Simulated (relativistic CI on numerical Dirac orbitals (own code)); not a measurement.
# Relativistic CI calculation, with input and output: Lu³⁺

System: Lu³⁺.
Method: Dirac-Coulomb-Breit CI, KLI orbitals optimised for each configuration, model QED (radiative potential, 1s self-energy scaled to tabulated hydrogen-like ionisation energies), multiplet model of core-to-valence dipole absorption in a parametric crystal field (relativistic CI on numerical Dirac orbitals, in-house).

### Input file
```
atom Lu  Z=71  charge=3  electrons=68
nucleus A=175  rms_radius_fm=5.3700
hamiltonian dirac-coulomb  breit=on  qed=on  c_scale=1
orbitals kli  potential=per-configuration
slater_scale 1
correlation none
mixing on
configurations
  [Xe] 4f14
  [He] 2s2 2p5 3s2 3p6 3d10 4s2 4p6 4d10 4f14 5s2 5p6 5d
end
absorption L2,3 T=10 lorentz=7.5 gauss=1
crystal_field D3d 10Dq=45700 Dsigma=-620 Dtau=400
```

Hardware: 1 CPU thread, shared host.

The program writes its results to a structured record and prints no log; tables and figures of this report are taken from that record.

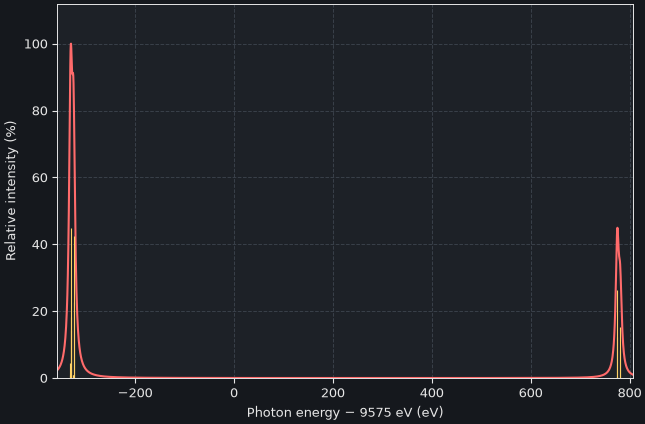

Figure 1. L₂,₃ X-ray absorption of Lu³⁺, [Xe] 4f¹⁴, in a field of D3d symmetry with 10Dq = 45,700, Dσ = −620, Dτ = 400 cm⁻¹. Sticks are the strongest transitions, on a scale of their own. Multiplet model: relativistic Dirac–Coulomb–Breit theory, one configuration a step, Slater integrals scaled by 1, 10 K, Voigt broadening (Lorentzian 7.5 eV, Gaussian 1 eV full widths), computed with a radial Dirac CI code. The main maxima lie at 9245.3 eV (100) and 10350.5 eV (45), heights in % of the largest; the centroid is at 9575.4 eV. The lower edge holds 0.70 of the intensity (branching ratio, edges parted at 9800 eV), and the core spin-orbit splitting of the orbitals is 1130 eV. The ground state has S = 0.00.

### Key numbers

| quantity | value |
| --- | --- |
| outcome | converged |

### Remarks

To bear in mind: free-ion energies, so absolute edge positions are off by a few eV from solids.
